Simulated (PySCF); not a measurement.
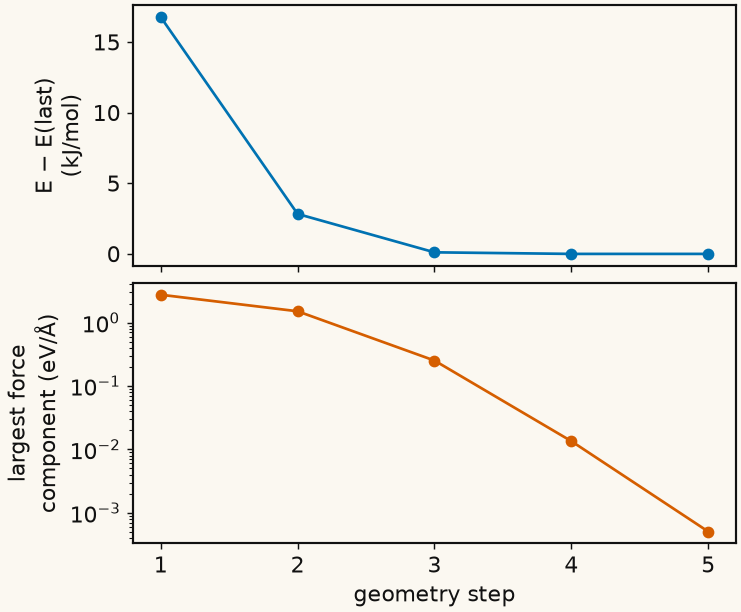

History of a geometry optimisation. The start has point group C2v, which is kept. A held symmetry can leave a saddle point.

TeO2 molecule; RKS-based PBE0, Te x2c-TZVPall, O x2c-TZVPall; spin-free X2C-1e, Gaussian nucleus; density fitting (PySCF).

### How did it end, and what did it gain?

The optimisation met its thresholds at geometry 5, counting the start as the first. The energy fell by about 17 kJ/mol from the first step to the last. The largest force component goes from about 2.8 eV/Å at the start to 5 × 10⁻⁴ eV/Å at the end.

Timing: the PySCF run behind this (3 atoms in its input) needed 15 s (wall time) on 4 threads (processor not recorded).
